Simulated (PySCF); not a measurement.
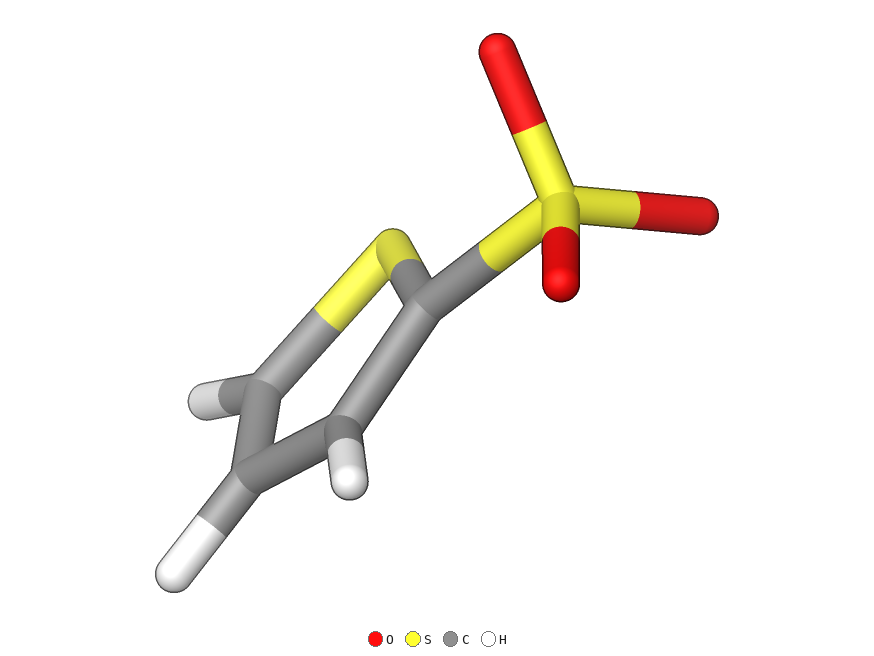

The species has charge −1 and is a spin singlet. The computed structure is the end point of a GFN2-xTB optimisation. No frequency run is at hand to confirm it as a minimum. Level of theory: CAM-B3LYP/def2-SVPD, gas phase (PySCF 2.14.0).

### Estimate the HOMO energy (Kohn–Sham orbital).

−4.22 eV.

### What is the mean static polarisability?

97.4 bohr³.

Time and hardware: the TDDFT CAM-B3LYP/def2-SVPD run behind this (12 atoms in its input) took 70 s of wall time on one thread (processor not recorded).
